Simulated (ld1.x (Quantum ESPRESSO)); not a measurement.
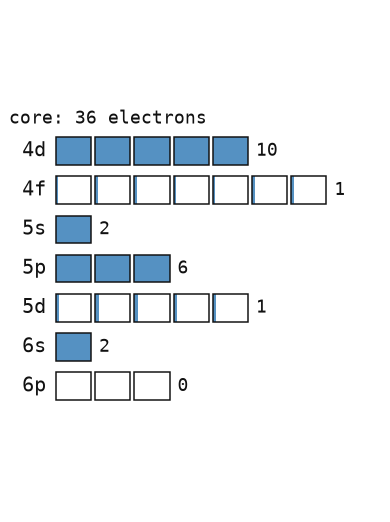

The valence shells of the reference configuration: a box for each of the 2l + 1 orbitals, shaded by the share of the shell that is filled, with the electron count at the right.

## Run report: Ce, pseudopotential generation (part 1 of 2)

- system: cerium (Ce, Z = 58), core [Kr], reference valence 4d10 4f1 5s2 5p6 5d1 6s2 6p0, valence charge 22.
- method: PAW potential, PBE, fully relativistic, made with ld1.x (Quantum ESPRESSO) 7.5

**The input**
```
 &input
   title='Ce', zed=58., rel=2, dft='PBE', iswitch=3,
   config='[Xe] 4f1 5d1 6s2 6p0', rel_dist='average',
   nld=7, rlderiv=3.80, eminld=-10.0, emaxld=5.0, deld=0.04
 /
 &inputp
   pseudotype=3, lpaw=.true., tm=.true., lloc=-1, rcloc=2.25,
   nlcc=.true., new_core_ps=.true., rcore=0.70,
   which_augfun='PSQ', rmatch_augfun_nc=.true.,
   file_pseudopw='Ce.UPF', file_wfcaegen='ae.wfc', file_wfcncgen='nc.wfc', file_beta='beta', file_chi='chi', file_wfcusgen='us.wfc'
 /
8
5S  1  0   2.00   0.00  2.20  2.50  0.0
6S  2  0   2.00   0.00  2.20  2.50  0.0
5P  2  1   6.00   0.00  3.30  3.50  0.0
6P  3  1   0.00   0.00  3.30  3.50  0.0
4D  3  2  10.00   0.00  1.05  1.25  0.0
5D  4  2   1.00   0.00  1.05  1.25  0.0
4F  4  3   1.00   0.00  1.60  2.00  0.0
4F  4  3   0.00   0.20  1.60  2.00  0.0
 &test
   configts(1)='4d10 4f1 5s2 5p6 5d1 6s2 6p0'
 /
```

**Input of the test run**
```
 &input
   title='Ce', zed=58., rel=2, dft='PBE', iswitch=2,
   config='[Xe] 4f1 5d1 6s2 6p0', rel_dist='average'
 /
 &test
   file_pseudo='Ce.UPF', nconf=8,
   configts(1)='4d10 4f1 5s2 5p6 5d1 6s2 6p0',
   configts(2)='4d10 4f1 5s2 5p6 5d1 6s1 6p0',
   configts(3)='4d10 4f1 5s2 5p6 5d1 6s0 6p0',
   configts(4)='4d10 4f1 5s2 5p6 5d0 6s0 6p0',
   configts(5)='4d10 4f1 5s2 5p6 5d0 6s2 6p1',
   configts(6)='4d10 4f1 5s2 5p6 5d1 6s0 6p1',
   configts(7)='4d10 4f0 5s2 5p6 5d2 6s2 6p0',
   configts(8)='4d10 4f1 5s1 5p6 5d1 6s2 6p0'
 /
```

Command:
```bash
ld1.x < Ce.in > Ce.out
```

**The program's output**
```
     Program LD1 v.7.5
     --------------------------- All-electron run ----------------------------

     Ce
     dirac relativistic calculation

     atomic number is 58.00
     dft =PBE   lsd =0 sic =0 latt =0  beta=0.20 tr2=1.0E-14
     Exchange-correlation= PBE
                           (   1   4   3   4   0   0   0)
     mesh =1255 r(mesh) = 100.94310 a.u. xmin = -7.00 dx = 0.01250
     1 Ry =  13.60569312 eV, c = 137.03599908

     n l j   nl                  e(Ry)          e(Ha)          e(eV)
     Spin orbit split results
     1 0 0.5 1S 1( 2.00)     -2957.2924     -1478.6462    -40236.0130
     2 0 0.5 2S 1( 2.00)      -473.3035      -236.6518     -6439.6227
     2 1 0.5 2P 1( 2.00)      -446.8413      -223.4207     -6079.5858
     2 1 1.5 2P 1( 4.00)      -414.0165      -207.0083     -5632.9820
     3 0 0.5 3S 1( 2.00)      -101.9194       -50.9597     -1386.6846
     3 1 0.5 3P 1( 2.00)       -90.7197       -45.3598     -1234.3039
     3 1 1.5 3P 1( 4.00)       -84.2690       -42.1345     -1146.5375
     4 0 0.5 4S 1( 2.00)       -20.6237       -10.3119      -280.6001
     4 1 0.5 4P 1( 2.00)       -16.4647        -8.2323      -224.0134
     4 1 1.5 4P 1( 4.00)       -15.0794        -7.5397      -205.1653
     3 2 1.5 3D 1( 4.00)       -64.6995       -32.3497      -880.2814
     3 2 2.5 3D 1( 6.00)       -63.3144       -31.6572      -861.4362
     5 0 0.5 5S 1( 2.00)        -2.9795        -1.4897       -40.5381
     5 1 0.5 5P 1( 2.00)        -1.8468        -0.9234       -25.1274
     5 1 1.5 5P 1( 4.00)        -1.6451        -0.8225       -22.3826
     4 2 1.5 4D 1( 4.00)        -8.2542        -4.1271      -112.3047
     4 2 2.5 4D 1( 6.00)        -8.0115        -4.0058      -109.0025
     4 3 2.5 4F 1( 0.43)        -0.4092        -0.2046        -5.5670
     4 3 3.5 4F 1( 0.57)        -0.3848        -0.1924        -5.2352
     5 2 1.5 5D 1( 0.40)        -0.2336        -0.1168        -3.1788
     5 2 2.5 5D 1( 0.60)        -0.2188        -0.1094        -2.9770
     6 0 0.5 6S 1( 2.00)        -0.2752        -0.1376        -3.7443
     6 1 0.5 6P 1( 0.00)        -0.1085        -0.0542        -1.4756
     6 1 1.5 6P 1( 0.00)        -0.0952        -0.0476        -1.2957
     Averaged results
     1 0     1S 1( 2.00)     -2957.2924     -1478.6462    -40236.0130
     2 0     2S 1( 2.00)      -473.3035      -236.6518     -6439.6227
     2 1     2P 1( 6.00)      -424.9581      -212.4791     -5781.8499
     3 0     3S 1( 2.00)      -101.9194       -50.9597     -1386.6846
     3 1     3P 1( 6.00)       -86.4192       -43.2096     -1175.7930
     4 0     4S 1( 2.00)       -20.6237       -10.3119      -280.6001
     4 1     4P 1( 6.00)       -15.5411        -7.7706      -211.4480
     3 2     3D 1(10.00)       -63.8684       -31.9342      -868.9743
     5 0     5S 1( 2.00)        -2.9795        -1.4897       -40.5381
     5 1     5P 1( 6.00)        -1.7123        -0.8562       -23.2976
     4 2     4D 1(10.00)        -8.1086        -4.0543      -110.3234
     4 3     4F 1( 1.00)        -0.3952        -0.1976        -5.3774
     5 2     5D 1( 1.00)        -0.2247        -0.1124        -3.0577
     6 0     6S 1( 2.00)        -0.2752        -0.1376        -3.7443
     6 1     6P 1( 0.00)        -0.0996        -0.0498        -1.3557

     final scf error:  7.5E-15 reached in  27 iterations

     Etot =  -17730.374905 Ry,   -8865.187453 Ha, -241234.039919 eV

     Ekin =   19023.831190 Ry,    9511.915595 Ha,  258832.409191 eV
     Encl =  -43188.084761 Ry,  -21594.042380 Ha, -587603.827822 eV
     Eh   =    6853.982206 Ry,    3426.991103 Ha,   93253.178559 eV
     Exc  =    -420.103540 Ry,    -210.051770 Ha,   -5715.799847 eV

     normalization and overlap integrals

     s(1S/1S) =  1.000000  <r> =   0.0246  <r2> =    0.0008  r(max) =   0.0158
     s(2S/2S) =  1.000000  <r> =   0.1047  <r2> =    0.0130  r(max) =   0.0887
     s(2P/2P) =  1.000000  <r> =   0.0879  <r2> =    0.0095  r(max) =   0.0682
     s(2P/2P) =  1.000000  <r> =   0.0942  <r2> =    0.0108  r(max) =   0.0735
     s(3S/3S) =  1.000000  <r> =   0.2783  <r2> =    0.0886  r(max) =   0.2534
     s(3P/3P) =  1.000000  <r> =   0.2681  <r2> =    0.0835  r(max) =   0.2410
     s(3P/3P) =  1.000000  <r> =   0.2802  <r2> =    0.0911  r(max) =   0.2534
     s(4S/4S) =  1.000000  <r> =   0.6373  <r2> =    0.4583  r(max) =   0.5928
     s(4P/4P) =  1.000000  <r> =   0.6561  <r2> =    0.4896  r(max) =   0.6002
     s(4P/4P) =  1.000000  <r> =   0.6833  <r2> =    0.5308  r(max) =   0.6232
     s(3D/3D) =  1.000000  <r> =   0.2513  <r2> =    0.0746  r(max) =   0.2049
     s(3D/3D) =  1.000000  <r> =   0.2552  <r2> =    0.0767  r(max) =   0.2074
     s(5S/5S) =  1.000000  <r> =   1.5182  <r2> =    2.5892  r(max) =   1.3697
     s(5P/5P) =  1.000000  <r> =   1.7041  <r2> =    3.2903  r(max) =   1.4949
     s(5P/5P) =  1.000000  <r> =   1.7863  <r2> =    3.6181  r(max) =   1.5715
     s(4D/4D) =  1.000000  <r> =   0.7388  <r2> =    0.6330  r(max) =   0.6470
     s(4D/4D) =  1.000000  <r> =   0.7484  <r2> =    0.6496  r(max) =   0.6551
     s(4F/4F) =  1.000000  <r> =   1.0985  <r2> =    1.6054  r(max) =   0.7061
     s(4F/4F) =  1.000000  <r> =   1.1111  <r2> =    1.6473  r(max) =   0.7061
     s(5D/5D) =  1.000000  <r> =   2.9116  <r2> =   10.2562  r(max) =   2.1480
     s(5D/5D) =  1.000000  <r> =   2.9836  <r2> =   10.7880  r(max) =   2.1751
     s(6S/6S) =  1.000000  <r> =   4.3491  <r2> =   21.4175  r(max) =   3.7231
     s(6P/6P) =  1.000000  <r> =   5.7196  <r2> =   37.5201  r(max) =   4.7212
     s(6P/6P) =  1.000000  <r> =   6.0142  <r2> =   41.4881  r(max) =   4.9632

     ------------------------ End of All-electron run ------------------------

     --------------------- Generating PAW atomic setup --------------------

      Generating local potential from pseudized AE potential:
      Matching radius rcloc =   2.2500

      Local pseudo, rcloc= 2.258 Estimated cut-off energy=     4.92 Ry

      Computing core charge for nlcc:

       r > 0.71 : true rho core
      Core charge pseudized with two Bessel functions
      Integrated core pseudo-charge :  12.29

     Fully relativistic calculation: |psi|^2

     Wfc 5S LC norm =  0.99979016 SC norm =  0.00020984 missing  0.00000000
     Speed at rcutus      0.419 a.u.,  v/c =  0.003056,  (v/c)^2 = -0.00000934

     Wfc 6S LC norm =  0.99997447 SC norm =  0.00002415 missing  0.00000138
     Speed at rcutus      0.383 a.u.,  v/c =  0.002797,  (v/c)^2 =  0.00000782

     Wfc 5P LC norm =  0.99983281 SC norm =  0.00016718 missing  0.00000001
     Speed at rcutus      0.155 a.u.,  v/c =  0.001134,  (v/c)^2 = -0.00000129

     Wfc 5P LC norm =  0.99984683 SC norm =  0.00015311 missing  0.00000006
     Speed at rcutus      0.169 a.u.,  v/c =  0.001236,  (v/c)^2 = -0.00000153

     Wfc 6P LC norm =  0.99998589 SC norm =  0.00001393 missing  0.00000017
     Speed at rcutus      0.292 a.u.,  v/c =  0.002133,  (v/c)^2 =  0.00000455

     Wfc 6P LC norm =  0.99998719 SC norm =  0.00001082 missing  0.00000199
     Speed at rcutus      0.268 a.u.,  v/c =  0.001956,  (v/c)^2 =  0.00000383

     Wfc 4D LC norm =  0.99931944 SC norm =  0.00068056 missing  0.00000000
     Speed at rcutus      0.237 a.u.,  v/c =  0.001731,  (v/c)^2 = -0.00000300

     Wfc 4D LC norm =  0.99933379 SC norm =  0.00066621 missing  0.00000000
     Speed at rcutus      0.090 a.u.,  v/c =  0.000660,  (v/c)^2 =  0.00000044

     Wfc 5D LC norm =  0.99993865 SC norm =  0.00006133 missing  0.00000002
     Speed at rcutus      0.901 a.u.,  v/c =  0.006578,  (v/c)^2 =  0.00004327

     Wfc 5D LC norm =  0.99994144 SC norm =  0.00005686 missing  0.00000171
     Speed at rcutus      0.848 a.u.,  v/c =  0.006185,  (v/c)^2 =  0.00003826

     Wfc 4F LC norm =  0.99965804 SC norm =  0.00034196 missing  0.00000000
     Speed at rcutus      0.574 a.u.,  v/c =  0.004189,  (v/c)^2 =  0.00001755

     Wfc 4F LC norm =  0.99966323 SC norm =  0.00033671 missing  0.00000006
     Speed at rcutus      0.585 a.u.,  v/c =  0.004267,  (v/c)^2 =  0.00001821
      Wfc-us  5S rcutus= 2.496  Estimated cut-off energy=     8.96 Ry
      Wfc-us  6S rcutus= 2.496  Estimated cut-off energy=    18.07 Ry
      Wfc-us  5P rcutus= 3.542  Estimated cut-off energy=     7.17 Ry
      Wfc-us  5P rcutus= 3.542  Estimated cut-off energy=     7.10 Ry
      Wfc-us  6P rcutus= 3.542  Estimated cut-off energy=    13.41 Ry
      Wfc-us  6P rcutus= 3.542  Estimated cut-off energy=    13.31 Ry
      Wfc-us  4D rcutus= 1.239  Estimated cut-off energy=    79.82 Ry
      Wfc-us  4D rcutus= 1.239  Estimated cut-off energy=    79.67 Ry
      Wfc-us  5D rcutus= 1.239  Estimated cut-off energy=   140.90 Ry
      Wfc-us  5D rcutus= 1.239  Estimated cut-off energy=   140.43 Ry
      Wfc-us  4F rcutus= 1.993  Estimated cut-off energy=    40.36 Ry
      Wfc-us  4F rcutus= 1.993  Estimated cut-off energy=    40.33 Ry
      Wfc-us  4F rcutus= 1.993  Estimated cut-off energy=    64.15 Ry
      Wfc-us  4F rcutus= 1.993  Estimated cut-off energy=    63.30 Ry

     Required augmentation: PSQ   radius:    3.500000
      Problem with multipole  4  1:  8  2 l3=  3     -0.0000626

     Q pseudized with Bessel functions
     Expected ecutrho=     461.0017 due to l1=  2   l2=  3

     Estimated PAW energy = -790.307909 Ryd

     The PAW screened D coefficients
     5.51453     3.04666     0.00000     0.00000     0.00000     0.00000
     0.00000     0.00000     0.00000     0.00000     0.00000     0.00000
     0.00000     0.00000
     3.04666     1.49437     0.00000     0.00000     0.00000     0.00000
     0.00000     0.00000     0.00000     0.00000     0.00000     0.00000
     0.00000     0.00000
     0.00000     0.00000    -1.12658     0.00000     0.94833     0.00000
     0.00000     0.00000     0.00000     0.00000     0.00000     0.00000
     0.00000     0.00000
     0.00000     0.00000     0.00000    -0.78782     0.00000     0.93043
     0.00000     0.00000     0.00000     0.00000     0.00000     0.00000
     0.00000     0.00000
     0.00000     0.00000     0.94833     0.00000     1.38916     0.00000
     0.00000     0.00000     0.00000     0.00000     0.00000     0.00000
     0.00000     0.00000
     0.00000     0.00000     0.00000     0.93043     0.00000     1.15768
     0.00000     0.00000     0.00000     0.00000     0.00000     0.00000
     0.00000     0.00000
     0.00000     0.00000     0.00000     0.00000     0.00000     0.00000
   -12.11444     0.00000    -3.98562     0.00000     0.00000     0.00000
     0.00000     0.00000
     0.00000     0.00000     0.00000     0.00000     0.00000     0.00000
     0.00000   -11.91567     0.00000    -3.80958     0.00000     0.00000
     0.00000     0.00000
     0.00000     0.00000     0.00000     0.00000     0.00000     0.00000
    -3.98562     0.00000    -5.22436     0.00000     0.00000     0.00000
     0.00000     0.00000
     0.00000     0.00000     0.00000     0.00000     0.00000     0.00000
     0.00000    -3.80958     0.00000    -4.59863     0.00000     0.00000
     0.00000     0.00000
     0.00000     0.00000     0.00000     0.00000     0.00000     0.00000
     0.00000     0.00000     0.00000     0.00000    -1.28394     0.00000
    -0.84919     0.00000
     0.00000     0.00000     0.00000     0.00000     0.00000     0.00000
     0.00000     0.00000     0.00000     0.00000     0.00000    -1.26851
     0.00000    -0.80073
     0.00000     0.00000     0.00000     0.00000     0.00000     0.00000
     0.00000     0.00000     0.00000     0.00000    -0.84919     0.00000
    -0.97379     0.00000
     0.00000     0.00000     0.00000     0.00000     0.00000     0.00000
     0.00000     0.00000     0.00000     0.00000     0.00000    -0.80073
     0.00000    -0.80488

     The PAW descreened D coefficients (US)
     1.08931     0.08125     0.00000     0.00000     0.00000     0.00000
     0.00000     0.00000     0.00000     0.00000     0.00000     0.00000
     0.00000     0.00000
     0.08125    -0.01405     0.00000     0.00000     0.00000     0.00000
     0.00000     0.00000     0.00000     0.00000     0.00000     0.00000
     0.00000     0.00000
     0.00000     0.00000     4.24393     0.00000    -1.08004     0.00000
     0.00000     0.00000     0.00000     0.00000     0.00000     0.00000
     0.00000     0.00000
     0.00000     0.00000     0.00000     3.99023     0.00000    -0.91608
     0.00000     0.00000     0.00000     0.00000     0.00000     0.00000
     0.00000     0.00000
     0.00000     0.00000    -1.08004     0.00000    -4.46556     0.00000
     0.00000     0.00000     0.00000     0.00000     0.00000     0.00000
     0.00000     0.00000
     0.00000     0.00000     0.00000    -0.91608     0.00000    -3.64537
     0.00000     0.00000     0.00000     0.00000     0.00000     0.00000
     0.00000     0.00000
     0.00000     0.00000     0.00000     0.00000     0.00000     0.00000
    -6.76774     0.00000    -4.48741     0.00000     0.00000     0.00000
     0.00000     0.00000
     0.00000     0.00000     0.00000     0.00000     0.00000     0.00000
     0.00000    -6.80564     0.00000    -4.25081     0.00000     0.00000
     0.00000     0.00000
     0.00000     0.00000     0.00000     0.00000     0.00000     0.00000
    -4.48741     0.00000    -7.10593     0.00000     0.00000     0.00000
     0.00000     0.00000
     0.00000     0.00000     0.00000     0.00000     0.00000     0.00000
     0.00000    -4.25081     0.00000    -6.23937     0.00000     0.00000
     0.00000     0.00000
     0.00000     0.00000     0.00000     0.00000     0.00000     0.00000
     0.00000     0.00000     0.00000     0.00000     5.12056     0.00000
     3.01034     0.00000
     0.00000     0.00000     0.00000     0.00000     0.00000     0.00000
     0.00000     0.00000     0.00000     0.00000     0.00000     5.05861
     0.00000     3.03177
     0.00000     0.00000     0.00000     0.00000     0.00000     0.00000
     0.00000     0.00000     0.00000     0.00000     3.01034     0.00000
     1.05306     0.00000
     0.00000     0.00000     0.00000     0.00000     0.00000     0.00000
     0.00000     0.00000     0.00000     0.00000     0.00000     3.03177
     0.00000     1.26645

     ------------------- End of pseudopotential generation -------------------
```

(Continued in part 2.) Outcome of the run: generated.

Run time: the run behind this took 2.9 s of wall time on one thread (processor not recorded).
